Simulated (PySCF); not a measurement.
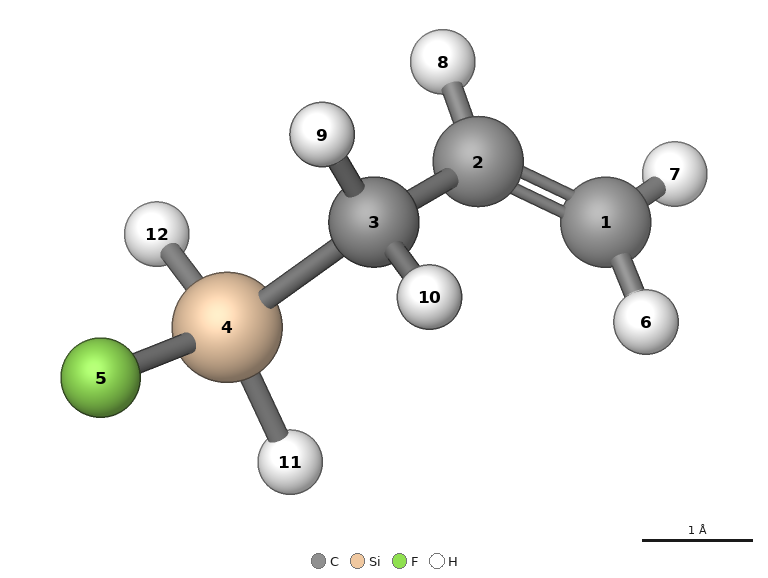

Numbered structure. The computed structure is the end point of a PBE0-D3(BJ)/def2-SVP optimisation. No frequency run is at hand to confirm it as a minimum.

Give these bond angles: C1–C2–C3, C1–C2–H8, C2–C1–H7, C2–C3–Si4, C2–C3–H10, C3–C2–H8, C3–Si4–F5, C3–Si4–H11, C3–Si4–H12, Si4–C3–H9, Si4–C3–H10, F5–Si4–H12.

```
     angle  degrees
  C1–C2–C3    125.4
  C1–C2–H8    118.4
  C2–C1–H7    121.4
 C2–C3–Si4    108.6
 C2–C3–H10    111.5
  C3–C2–H8    116.1
 C3–Si4–F5    109.9
C3–Si4–H11    110.1
C3–Si4–H12    110.5
 Si4–C3–H9    108.9
Si4–C3–H10    108.3
F5–Si4–H12    107.9
```

Timing: the PBE0-D3(BJ)/def2-SVP geometry optimisation behind this (12 atoms in its input) took 34 s of wall time on one thread (processor not recorded).
